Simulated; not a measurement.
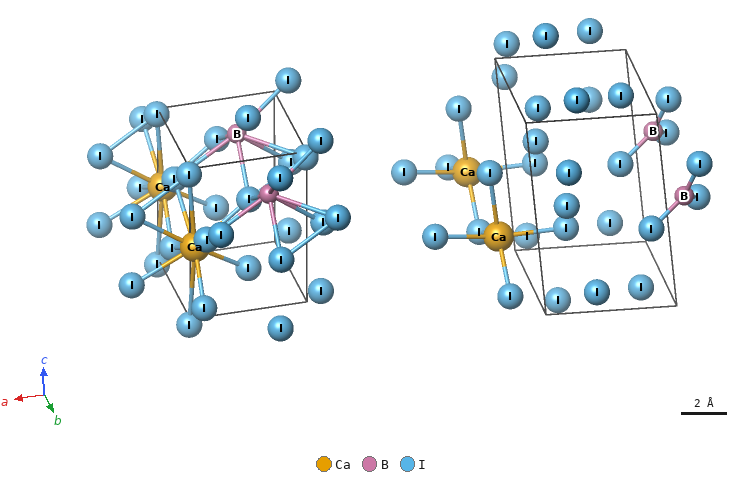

Two geometries of a crystal of CaBI5 (built on the SiSnPd5-123 type type), drawn at one scale. One is the start of a relaxation, the other its converged end. A ball-and-stick model of the cell of the calculation, reduced to other axes, repeated 1 × 2 × 1 with one cell outlined, seen from a free direction. Lengths and directions refer to the drawn axes.

Theory: DFT, PBEsol, plane waves, PAW. (plane-wave cutoff 420 eV; k-point mesh 4 × 4 × 2; occupations fermi dirac; smearing width 0.05 eV; no spin polarisation; cell and atoms relaxed; force threshold 0.01 eV/Å; at most 120 steps)

Which of the two is the end point?

Answer. The right one is the relaxed one. Case: shaken. Over 51 accepted moves (56 points after the start) the energy falls by 794 meV per atom. The largest force component goes from 1.4 to 0.0082 eV/Å. Pressure: 1.15 GPa at the start and 0.00 GPa at the end. The line search rejected the trial steps at points 30, 43 of the run. The SCF was repeated 3 times at an unchanged geometry on a basis and grid sized afresh for the cell, which shifted the energy by 4.2 meV per atom at most. The B atom moves most relative to the cell: 3.69 Å along [−3 2 −1]. Largest moves by element: B 3.69 Å, I 2.54 Å, Ca 2.03 Å. The drawn cell changes as follows: a 5.397 → 6.070 Å (+12.5 %), b 5.408 → 5.270 Å (−2.5 %), c 7.814 → 9.899 Å (+26.7 %), α 89.8° → 95.5°, β 89.9° → 80.2°; the volume changes by +36.2 %. Near-neighbour distances that change, for instance: B–I 3.447 → 8.207 Å, Ca–I 3.206 → 6.304 Å, Ca–I 3.611 → 6.423 Å, B–I 3.343 → 5.379 Å. Bonds break, among them: Ca–I (2.97 → 4.60 Å), Ca–I (3.21 → 6.30 Å), Ca–I (3.51 → 4.65 Å), Ca–I (3.61 → 6.42 Å). Bond angles that change, for instance: I–Ca–I 170.3° → 95.0°, Ca–I–Ca 114.9° → 164.1°, I–Ca–I 114.9° → 164.1°. The space group stays P1 (No. 1).

Limits of the set-up: layers or molecules are held without a dispersion correction, so their spacing is unreliable.

Cost: the PBEsol relaxation behind this (7 atoms in its input) took 4.3 min (wall time) on 4 threads of Intel Xeon Platinum 8488C (Sapphire Rapids), with a peak memory of 0.88 GiB. The command was `dft run input.yaml --threads 4 --pin off --max-ram 4608MiB --backend cpu --events-out ev --progress --plain --runs-dir out`. The host was shared, and the program was a development build.
